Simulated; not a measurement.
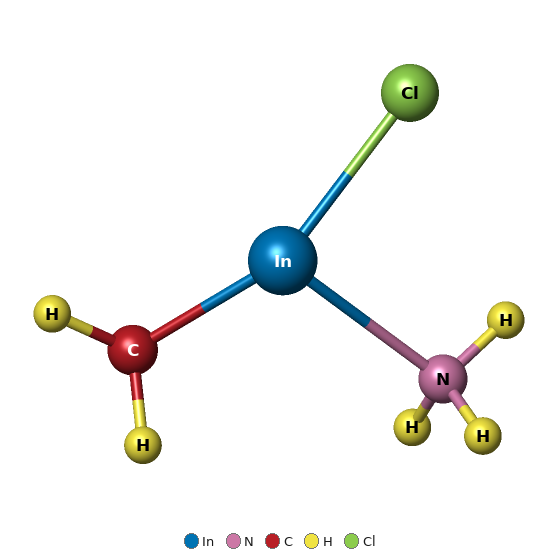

Harmonic vibrations computed with RKS PBE0-D4/def2-TZVP, core potentials on In at a stationary point of the same level.

Question: Minimum or transition state?

Answer: A minimum: no imaginary frequency, and the lowest mode lies at 65 cm⁻¹.

Question: List the wavenumbers.

Answer: 21 modes: 65, 87, 102, 115, 254, 285, 332, 506, 526, 591, 697, 781, 1158, 1354, 1652, 1658, 3059, 3158, 3489, 3614, 3623 cm⁻¹.

Cost: the PBE0-D4/def2-TZVP vibrational analysis behind this (9 atoms in its input) took 1.8 min (wall time) on 4 threads of Arm Neoverse V2. The host was shared, and the program was a development build.
